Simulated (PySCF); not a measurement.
## Electronic structure of C$_{5}$H$_{11}$Cl$_{3}$Ti in real space

```xyz
20

Ti    1.2870   -0.0497   -2.2459
C     1.0161    0.0006   -0.2575
C    -0.2931    0.0144    0.5396
C     0.0758   -0.0051    2.0307
C    -1.0927    1.2833    0.2396
C    -1.1361   -1.2200    0.2161
H     1.6379   -0.8887   -0.0154
H     1.6382    0.8937   -0.0342
H     0.6527   -0.9078    2.2863
H    -0.8331    0.0022    2.6537
H     0.6806    0.8735    2.3045
H    -0.4952    2.1879    0.4355
H    -1.4193    1.3194   -0.8098
H    -1.9890    1.3289    0.8778
H    -1.4601   -1.2238   -0.8351
H    -0.5727   -2.1494    0.3949
H    -2.0367   -1.2442    0.8494
Cl    3.4569    0.0125   -2.4657
Cl    0.3195    1.6990   -3.0977
Cl    0.4257   -1.9126   -2.9675
```

Geometry: PBE0-D3(BJ)/def2-SVP.

All numbers below come from CAM-B3LYP/def2-SVPD, SCF density, gas phase in PySCF.

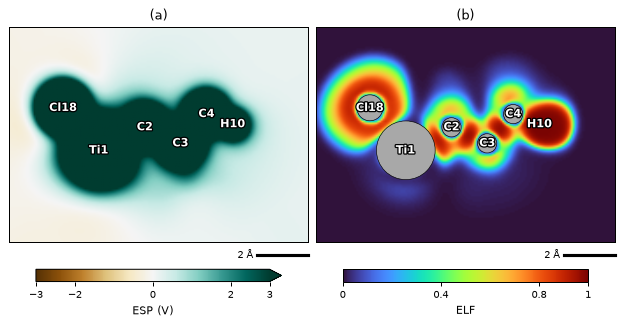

Figure 1. (a) molecular electrostatic potential; (b) electron localisation function on the plane of atoms Ti1, C2 and C3. Grey discs cover the atomic cores in the ELF map.

Question: Read the bonding off the picture.

Answer: The plane passes through Ti, C, H and Cl nuclei. C–C (1.53 Å): the ELF peaks at about 0.95 between the atoms: a shared electron pair. C–Ti (2.01 Å): the ELF peaks at about 0.90 in the valence shell of C, 0.7 Å from its nucleus, and is about 0.60 at the midpoint. Ti–Cl (2.18 Å): the ELF peaks at about 0.85 in the valence shell of Cl, 0.8 Å from its nucleus, and is about 0.40 at the midpoint. C–H (1.10 Å): the ELF climbs to about 1 towards the hydrogen, as it does in any bond to H (a covalent bond by its length). In this plane, outside the dense part of the molecule, the potential is most negative (−0.4 V) near Cl18.

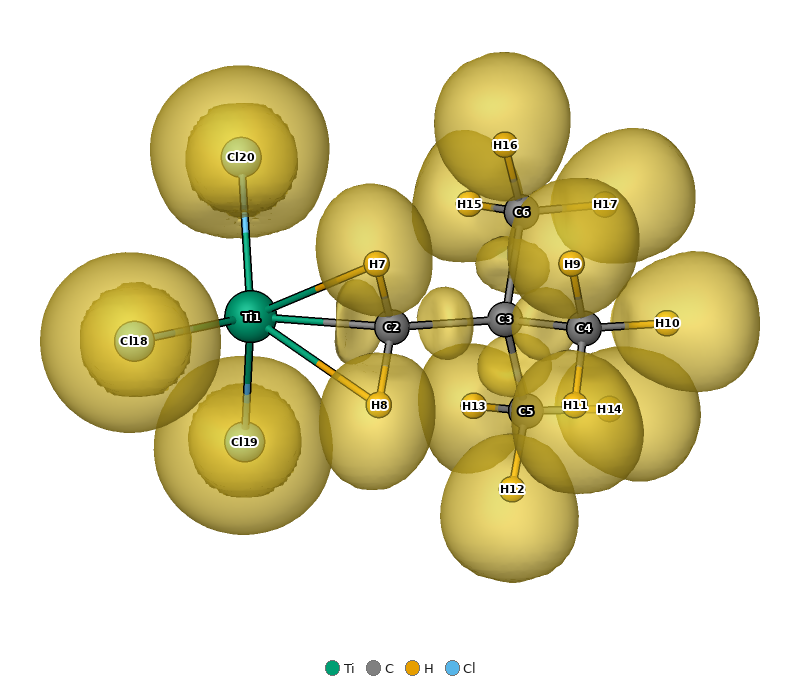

Figure 2. Isosurface of the electron localisation function at 0.8 (yellow), seen across its widest extent. Core shells and regions of very low density are left out.

Question: Describe the localisation domains.

Answer: The ELF exceeds this value in four regions between bonded C–C atoms (shared pairs), eleven regions around hydrogen nuclei, one region wrapped around C (its valence shell) and three regions wrapped around Cl (the valence shell of each).

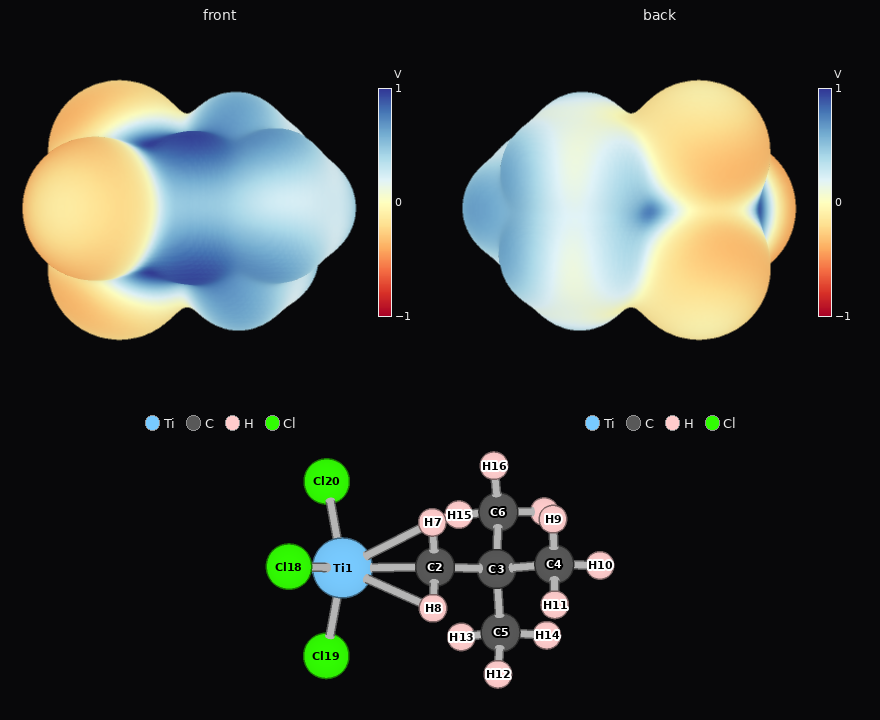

Figure 3. The molecular electrostatic potential painted on the density surface at 0.001 e/bohr³, seen from the front and from behind; the colour scale runs from red (negative) to blue (positive). The bare structure is drawn below in the same view.

Question: Where is the surface potential most negative and most positive?

Answer: The most negative region (about −0.4 V) lies over Cl18, Cl19 and Cl20, the most positive (about +0.9 V) over Ti1, H7 and H8.

Question: What dipole moment does the calculation give?

Answer: Its dipole moment is 2.75 D.

The TDDFT CAM-B3LYP/def2-SVPD run behind this (20 atoms in its input) took 2.3 min of wall time on 2 threads of AMD EPYC 7R43, with a peak memory of 2.2 GiB. The host was shared with other jobs, which can slow a run.
